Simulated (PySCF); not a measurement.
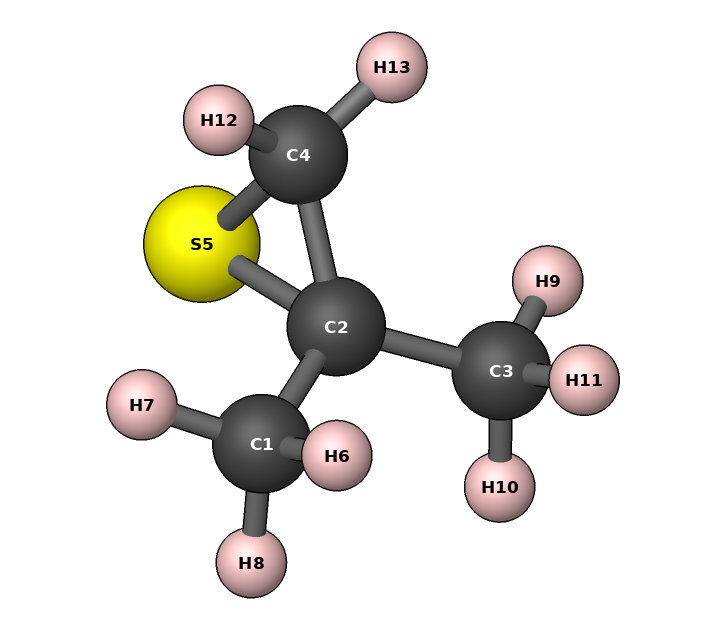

Every bond is drawn as one stick. The computed structure is the end point of a PBE0-D3(BJ)/def2-SVP optimisation. No frequency run is at hand to confirm it as a minimum. Level of theory: PBE0/pcSseg-1 (PySCF 2.14.0).

List the Mayer bond orders of C1–C2, C2–C4, C2–S5, C1–H7, C1–H8, C1–H6, C4–S5, C4–H12 (one bond of each equivalent set).

```json
{"bond": "C1–C2", "Mayer order": "1.01", "length (Å)": "1.509"}
{"bond": "C2–C4", "Mayer order": "0.94", "length (Å)": "1.482"}
{"bond": "C2–S5", "Mayer order": "0.98", "length (Å)": "1.833"}
{"bond": "C1–H7", "Mayer order": "0.95", "length (Å)": "1.099"}
{"bond": "C1–H8", "Mayer order": "0.96", "length (Å)": "1.100"}
{"bond": "C1–H6", "Mayer order": "0.95", "length (Å)": "1.104"}
{"bond": "C4–S5", "Mayer order": "0.93", "length (Å)": "1.812"}
{"bond": "C4–H12", "Mayer order": "0.94", "length (Å)": "1.096"}
```

Timing: the PBE0/pcSseg-1 NMR shielding run behind this (13 atoms in its input) took 12 s on one thread (processor not recorded).
